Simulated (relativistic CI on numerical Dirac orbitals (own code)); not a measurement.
# Relativistic CI calculation for Ds¹¹⁺

Ds¹¹⁺. Computed at this level: Dirac-Coulomb-Breit CI, KLI orbitals optimised for each configuration, model QED (radiative potential, 1s self-energy scaled to tabulated hydrogen-like ionisation energies) (relativistic CI on numerical Dirac orbitals, in-house).

## Key numbers

- outcome: converged
- lowest level: 5f¹⁴ 6s² 6p⁵ ²P°₃/₂
- first excited level: 5f¹³ 6s² 6p⁶ ²F°₇/₂, 155,062 cm⁻¹
- ionisation energy: 236.203 eV
- levels computed: 615
- SCF iterations: 87
- hardware: 1 thread of Intel Xeon (Sapphire Rapids), 192 GiB of memory available, shared host
- wall time: 2.1 s

## Remarks

Caveats: low levels that differ in the count of f electrons can be misplaced by several ten thousand cm⁻¹; only a limited list of configurations is included, so lower levels can be missing; the computed lowest level is not the tabulated ground level; only lines among the lowest 200 of 615 levels are drawn.

## Input file
```
atom Ds  Z=110  charge=11  electrons=99
nucleus A=282  rms_radius_fm=6.0522
hamiltonian dirac-coulomb  breit=on  qed=on  c_scale=1
orbitals kli  potential=per-configuration
slater_scale 1
correlation none
mixing on
configurations
  [Rn] 5f13
  [Xe] 4f14 5d10 5f14 6s2 6p5
  [Xe] 4f14 5d10 5f13 6s2 6p5 6d
  [Xe] 4f14 5d10 5f14 6s 6p6
  [Xe] 4f14 5d10 5f13 6s2 6p5 6f
  [Rn] 5f12 6d
  [Xe] 4f14 5d10 5f13 6s 6p6 6d
  [Xe] 4f14 5d10 5f13 6s2 6p5 7s
  [Rn] 5f12 5g
  [Rn] 5f12 7s
end
```

Launched within a batch (the task file carries these settings):
```bash
python <driver script> task.json out
```

The program writes its results to a structured record and prints no log; tables and figures of this report are taken from that record.

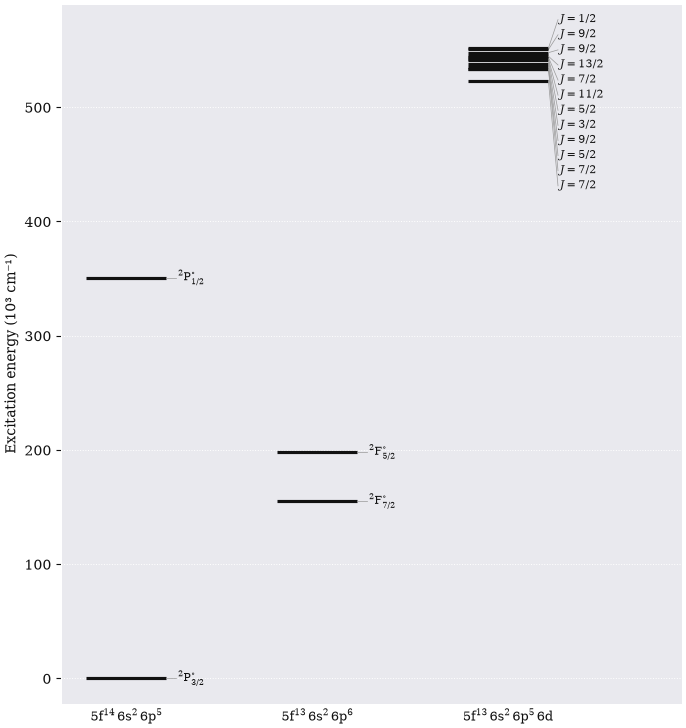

*Level diagram of Ds¹¹⁺ (darmastadtium, Z = 110).*

The lowest level is 5f¹⁴ 6s² 6p⁵ ²P°₃/₂. The first excited level, 5f¹³ 6s² 6p⁶ ²F°₇/₂, lies at 155,000 cm⁻¹. The lowest level of opposite parity, 5f¹³ 6s² 6p⁵ 6d [(5f₇/₂)⁷ (6p₃/₂)³ 6d₃/₂] J = 7/2, is at 523,000 cm⁻¹. The levels are close to jj coupling (mean leading weight 55 % in LS and 96 % in jj).

```
  Configuration                               Level  E (cm⁻¹)
   5f¹⁴ 6s² 6p⁵                              ²P°₃/₂         0
   5f¹³ 6s² 6p⁶                              ²F°₇/₂   155,100
   5f¹³ 6s² 6p⁶                              ²F°₅/₂   198,000
   5f¹⁴ 6s² 6p⁵                              ²P°₁/₂   350,900
5f¹³ 6s² 6p⁵ 6d   [(5f₇/₂)⁷ (6p₃/₂)³ 6d₃/₂] J = 7/2   522,900
5f¹³ 6s² 6p⁵ 6d   [(5f₇/₂)⁷ (6p₃/₂)³ 6d₃/₂] J = 7/2   533,600
5f¹³ 6s² 6p⁵ 6d   [(5f₇/₂)⁷ (6p₃/₂)³ 6d₃/₂] J = 5/2   533,900
5f¹³ 6s² 6p⁵ 6d   [(5f₇/₂)⁷ (6p₃/₂)³ 6d₃/₂] J = 9/2   535,500
5f¹³ 6s² 6p⁵ 6d   [(5f₇/₂)⁷ (6p₃/₂)³ 6d₃/₂] J = 3/2   538,100
5f¹³ 6s² 6p⁵ 6d   [(5f₇/₂)⁷ (6p₃/₂)³ 6d₃/₂] J = 5/2   541,200
5f¹³ 6s² 6p⁵ 6d  [(5f₇/₂)⁷ (6p₃/₂)³ 6d₃/₂] J = 11/2   542,500
5f¹³ 6s² 6p⁵ 6d   [(5f₇/₂)⁷ (6p₃/₂)³ 6d₃/₂] J = 7/2   543,700
5f¹³ 6s² 6p⁵ 6d  [(5f₇/₂)⁷ (6p₃/₂)³ 6d₃/₂] J = 13/2   544,700
5f¹³ 6s² 6p⁵ 6d   [(5f₇/₂)⁷ (6p₃/₂)³ 6d₃/₂] J = 9/2   547,800
5f¹³ 6s² 6p⁵ 6d   [(5f₇/₂)⁷ (6p₃/₂)³ 6d₃/₂] J = 9/2   550,600
5f¹³ 6s² 6p⁵ 6d   [(5f₇/₂)⁷ (6p₃/₂)³ 6d₃/₂] J = 1/2   551,900
```

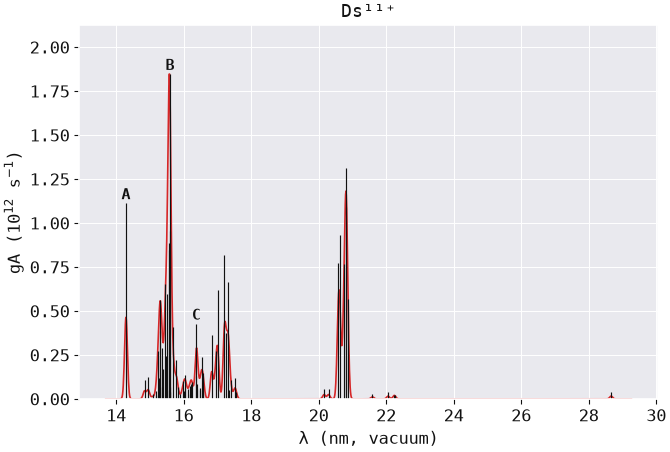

*The stronger electric dipole lines (weighted rates gA) for Ds XII (Ds¹¹⁺). The envelope is a Gaussian of full width 0.1 nm, scaled to the tallest stick.*

A: 5f¹⁴ 6s 6p⁶ ²S₁/₂ → 5f¹⁴ 6s² 6p⁵ ²P°₃/₂, 14.29 nm, gA = 1.1×10¹² s⁻¹; B: 5f¹² 6s² 6p⁶ 6d ²F₇/₂ → 5f¹³ 6s² 6p⁶ ²F°₇/₂, 15.60 nm, gA = 1.8×10¹² s⁻¹; C: 5f¹³ 6s² 6p⁵ 6d [(5f₅/₂)⁵ (6p₃/₂)³ 6d₃/₂] J = 3/2 → 5f¹⁴ 6s² 6p⁵ ²P°₃/₂, 16.38 nm, gA = 4.3×10¹¹ s⁻¹. The strongest, B, lies in the extreme ultraviolet region.
